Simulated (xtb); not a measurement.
**MoClOF$_{3}$: energy and gradient calculation**

MoClOF$_{3}$, computed with GFN2-xTB (xtb 6.7.1).

The geometry comes from this level: PBE0-D4/def2-TZVP.

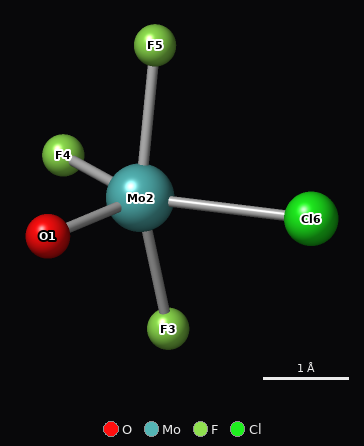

Figure 1. The structure as given in the input (ball-and-stick view, seen at a tilt; atoms are numbered from 1 in the order of the input). Sticks mark near contacts. Bond lengths as drawn: Cl–Mo 2.26 Å, F–Mo 1.84 Å and Mo–O 1.64 Å.

Summary

- outcome: converged
- electrons treated: 40
- total energy: −25.086631 hartree
- dispersion energy: −0.004907 hartree
- basis functions: 36
- largest force: 1.040 eV/Å
- HOMO: −13.63 eV
- LUMO: −10.55 eV
- dipole moment: 2.33 D
- hardware: 1 thread of Intel Xeon (Granite Rapids), 128 GiB of memory available, shared host
- peak memory: 0.067 GiB

The input (coord)
```
$coord
     -1.594739876572      0.030424590606     -2.812857336505  o
     -0.027967946644     -0.118863773239     -0.145697884209  mo
     -2.423006836995     -1.177299375642      2.133122849478  f
      1.245518488741     -3.329508458978      0.190673365975  f
      3.210644685739      0.721875379607     -1.069773959151  f
     -0.330513099197      3.752618138282      1.617605562680  cl
$end
```

Command:
```bash
xtb -u 0 --grad -- coord > out.txt
```

The program's output
```
* xtb version 6.7.1
   ID    Z sym.   atoms
    1    8 o      1
    2   42 mo     2
    3    9 f      3-5
    4   17 cl     6

           -------------------------------------------------
          |                Calculation Setup                |
           -------------------------------------------------

          program call               : xtb -u 0 --grad -- coord
          coordinate file            : coord
          omp threads                :                     1

           -------------------------------------------------
          |                 G F N 2 - x T B                 |
           -------------------------------------------------

      * Hamiltonian:
        H0-scaling (s, p, d)           1.850000    2.230000    2.230000
        zeta-weighting                 0.500000
      * Dispersion:
        s8                             2.700000
        a1                             0.520000
        a2                             5.000000
        s9                             5.000000
      * Repulsion:
        kExp                           1.500000    1.000000
        rExp                           1.000000
      * Coulomb:
        alpha                          2.000000
        third order                    shell-resolved
        anisotropic                    true
        a3                             3.000000
        a5                             4.000000
        cn-shift                       1.200000
        cn-exp                         4.000000
        max-rad                        5.000000

          ...................................................
          :                      SETUP                      :
          :.................................................:
          :  # basis functions                  36          :
          :  # atomic orbitals                  34          :
          :  # shells                           14          :
          :  # electrons                        40          :
          :  max. iterations                   250          :
          :  Hamiltonian                  GFN2-xTB          :
          :  restarted?                      false          :
          :  GBSA solvation                  false          :
          :  PC potential                    false          :
          :  electronic temp.          300.0000000     K    :
          :  accuracy                    1.0000000          :
          :  -> integral cutoff          0.2500000E+02      :
          :  -> integral neglect         0.1000000E-07      :
          :  -> SCF convergence          0.1000000E-05 Eh   :
          :  -> wf. convergence          0.1000000E-03 e    :
          :  Broyden damping             0.4000000          :
          :  net charge                          0          :
          :  unpaired electrons                  0          :
          ...................................................

 iter      E             dE          RMSdq      gap      omega  full diag
   1    -25.0583104 -0.250583E+02  0.817E+00    2.75       0.0  T
   2    -25.0265323  0.317781E-01  0.101E+01    3.65       1.0  T
   3    -25.1235101 -0.969778E-01  0.321E+00    3.24       1.0  T
   4    -25.0947608  0.287493E-01  0.365E+00    2.73       1.0  T
   5    -25.1255313 -0.307706E-01  0.309E-01    3.07       1.0  T
   6    -25.1255597 -0.283317E-04  0.127E-01    3.08       1.0  T
   7    -25.1255652 -0.547688E-05  0.898E-02    3.08       1.0  T
   8    -25.1255689 -0.371702E-05  0.554E-02    3.08       1.0  T
   9    -25.1255724 -0.350025E-05  0.575E-02    3.08       1.0  T
  10    -25.1255750 -0.263068E-05  0.231E-02    3.08       1.8  T
  11    -25.1255749  0.146612E-06  0.398E-02    3.08       1.0  T
  12    -25.1255756 -0.769147E-06  0.542E-03    3.08       7.5  T
  13    -25.1255756 -0.481720E-08  0.325E-03    3.08      12.6  T
  14    -25.1255756 -0.117356E-07  0.164E-03    3.08      24.9  T
  15    -25.1255756 -0.420545E-08  0.675E-04    3.08      60.5  T
  16    -25.1255756 -0.565780E-09  0.390E-04    3.08     104.5  T

   *** convergence criteria satisfied after 16 iterations ***

         #    Occupation            Energy/Eh            Energy/eV
      -------------------------------------------------------------
         1        2.0000           -1.1198483             -30.4726
       ...           ...                  ...                  ...
        14        2.0000           -0.5480836             -14.9141
        15        2.0000           -0.5444231             -14.8145
        16        2.0000           -0.5364744             -14.5982
        17        2.0000           -0.5363487             -14.5948
        18        2.0000           -0.5138638             -13.9829
        19        2.0000           -0.5014042             -13.6439
        20        2.0000           -0.5008515             -13.6289 (HOMO)
        21                         -0.3878149             -10.5530 (LUMO)
        22                         -0.3139316              -8.5425
        23                         -0.3125458              -8.5048
        24                         -0.2892538              -7.8710
        25                         -0.0938073              -2.5526
       ...                                ...                  ...
        34                          0.4660293              12.6813
      -------------------------------------------------------------
                  HL-Gap            0.1130366 Eh            3.0759 eV
             Fermi-level           -0.4443332 Eh          -12.0909 eV

 SCC (total)                   0 d,  0 h,  0 min,  0.005 sec
 SCC setup                      ...        0 min,  0.000 sec (  1.380%)
 Dispersion                     ...        0 min,  0.000 sec (  0.465%)
 classical contributions        ...        0 min,  0.000 sec (  0.203%)
 integral evaluation            ...        0 min,  0.001 sec ( 17.279%)
 iterations                     ...        0 min,  0.003 sec ( 54.571%)
 molecular gradient             ...        0 min,  0.001 sec ( 25.071%)
 printout                       ...        0 min,  0.000 sec (  0.898%)

         :::::::::::::::::::::::::::::::::::::::::::::::::::::
         ::                     SUMMARY                     ::
         :::::::::::::::::::::::::::::::::::::::::::::::::::::
         :: total energy             -25.086631453166 Eh    ::
         :: gradient norm              0.039129971518 Eh/a0 ::
         :: HOMO-LUMO gap              3.075881614313 eV    ::
         ::.................................................::
         :: SCC energy               -25.125574224183 Eh    ::
         :: -> isotropic ES            0.137347599981 Eh    ::
         :: -> anisotropic ES         -0.000828457295 Eh    ::
         :: -> anisotropic XC          0.000496161425 Eh    ::
         :: -> dispersion             -0.004906514141 Eh    ::
         :: repulsion energy           0.038942771018 Eh    ::
         :: add. restraining           0.000000000000 Eh    ::
         :: total charge               0.000000000000 e     ::
         :::::::::::::::::::::::::::::::::::::::::::::::::::::

           -------------------------------------------------
          |                Property Printout                |
           -------------------------------------------------

    * Orbital Energies and Occupations

         #    Occupation            Energy/Eh            Energy/eV
      -------------------------------------------------------------
         1        2.0000           -1.1198483             -30.4726
       ...           ...                  ...                  ...
         8        2.0000           -0.5798936             -15.7797
         9        2.0000           -0.5793219             -15.7642
        10        2.0000           -0.5692710             -15.4907
        11        2.0000           -0.5635839             -15.3359
        12        2.0000           -0.5595799             -15.2269
        13        2.0000           -0.5583457             -15.1934
        14        2.0000           -0.5480836             -14.9141
        15        2.0000           -0.5444231             -14.8145
        16        2.0000           -0.5364744             -14.5982
        17        2.0000           -0.5363487             -14.5948
        18        2.0000           -0.5138638             -13.9829
        19        2.0000           -0.5014042             -13.6439
        20        2.0000           -0.5008515             -13.6289 (HOMO)
        21                         -0.3878149             -10.5530 (LUMO)
        22                         -0.3139316              -8.5425
        23                         -0.3125458              -8.5048
        24                         -0.2892538              -7.8710
        25                         -0.0938073              -2.5526
        26                         -0.0404130              -1.0997
        27                         -0.0402430              -1.0951
        28                         -0.0300181              -0.8168
        29                         -0.0242218              -0.6591
        30                          0.0447485               1.2177
        31                          0.0507891               1.3820
       ...                                ...                  ...
        34                          0.4660293              12.6813
      -------------------------------------------------------------
                  HL-Gap            0.1130366 Eh            3.0759 eV
             Fermi-level           -0.4443332 Eh          -12.0909 eV

     #   Z          covCN         q      C6AA      α(0)
     1   8 o        0.804    -0.367    21.049     6.150
     2  42 mo       3.846     1.303   318.530    36.783
     3   9 f        0.736    -0.295    12.268     4.137
     4   9 f        0.735    -0.274    12.031     4.096
     5   9 f        0.736    -0.295    12.268     4.137
     6  17 cl       0.837    -0.073   101.344    15.400

 Mol. C6AA /au·bohr⁶  :       1790.788421
 Mol. C8AA /au·bohr⁸  :     100159.406839
 Mol. α(0) /au        :         70.703479

Wiberg/Mayer (AO) data.
largest (>0.10) Wiberg bond orders for each atom

 ---------------------------------------------------------------------------
     #   Z sym  total        # sym  WBO       # sym  WBO       # sym  WBO
 ---------------------------------------------------------------------------
     1   8 o    2.513 --     2 mo   2.234
     2  42 mo   6.736 --     1 o    2.234     6 cl   1.340     4 f    1.070
                             5 f    1.046     3 f    1.046
     3   9 f    1.234 --     2 mo   1.046
     4   9 f    1.269 --     2 mo   1.070
     5   9 f    1.234 --     2 mo   1.046
     6  17 cl   1.596 --     2 mo   1.340
 ---------------------------------------------------------------------------

Topologies differ in total number of bonds
Writing topology from bond orders to xtbtopo.mol

molecular dipole:
                 x           y           z       tot (Debye)
 q only:       -0.001       0.607       0.359
   full:        0.265       0.466       0.742       2.326
molecular quadrupole (traceless):
                xx          xy          yy          xz          yz          zz
 q only:       -1.458      -0.416       0.843       1.306       1.133       0.615
  q+dip:       -1.139      -0.657       0.417       1.573       0.414       0.722
   full:       -0.999      -0.623       0.481       1.313       0.335       0.518

           -------------------------------------------------
          | TOTAL ENERGY              -25.086631453166 Eh   |
          | GRADIENT NORM               0.039129971518 Eh/α |
          | HOMO-LUMO GAP               3.075881614313 eV   |
           -------------------------------------------------

------------------------------------------------------------------------
------------------------------------------------------------------------
 total:
 *  cpu-time:     0 d,  0 h,  0 min,  0.011 sec
 * ratio c/w:     1.000 speedup
 SCF:
 *  cpu-time:     0 d,  0 h,  0 min,  0.005 sec
 * ratio c/w:     1.000 speedup
```

Standard error
```
normal termination of xtb
```

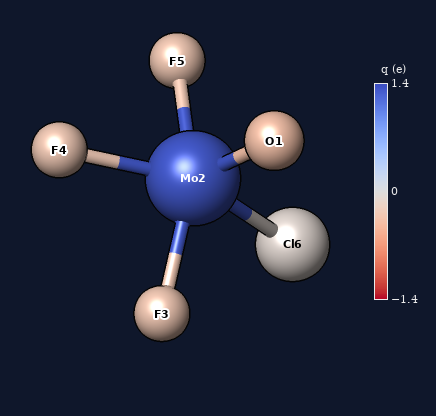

Figure 2. Mulliken charges, as the colour of each atom (ball-and-stick view, seen at a tilt; atoms are numbered from 1 in the order of the input). By element: O −0.37, Mo +1.30, F −0.29 to −0.27 and Cl −0.07 e.
